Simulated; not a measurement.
Below: the Lowdin charge (valence less population) of twisted h-SiC/h-AlN monolayer on bilayer, 27.80°.

Level of theory: Kohn-Sham DFT, PBE+D3(BJ), PAW (set soft_2), plane waves. Run with cutoff 420 eV, 1×1×1 k-mesh, fixed occupations. One k-point samples the zone, so gaps and level spacings can miss the band edges. The program's warnings: xc potential rough in thin density.

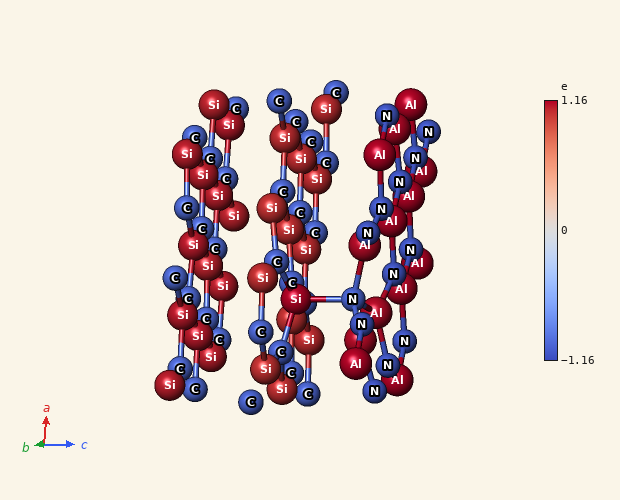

Atoms coloured by Lowdin charge (valence less population). Bonds to atoms that aren't drawn are left out. Some periodic images of atoms are drawn too.

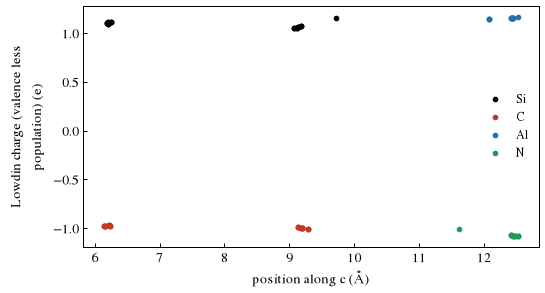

Lowdin charge (valence less population) along the cell.

Question: Describe the result.

Of the Lowdin charge (valence less population) by atom, the largest in size is 1.16 e, on Al55; means by element: Si 1.09, C -0.99, Al 1.15, N -1.08. Electrons move towards the most electronegative element, N, which turns negative. Symmetry leaves 30 kinds of site among the 78 atoms, and equivalent atoms carry values of equal size.

Wall times in the study that this comes from, which may hold more runs than are used here (PBE+D3(BJ), AlSi2C2N, 78 atoms, k-mesh 1×1×1, cutoff 420 eV), all on 4 threads of Arm Neoverse V1, shared host:

| run | runs | wall time |
| --- | --- | --- |
| SCF and DOS | 3 | 22 to 30 s each |
| relaxation of atoms | 1 | 1.8 min |

[Hosts, paths, dates, database ids (printed as entryN), source tags and the programs' standing remarks are cut or masked in the printed files.]
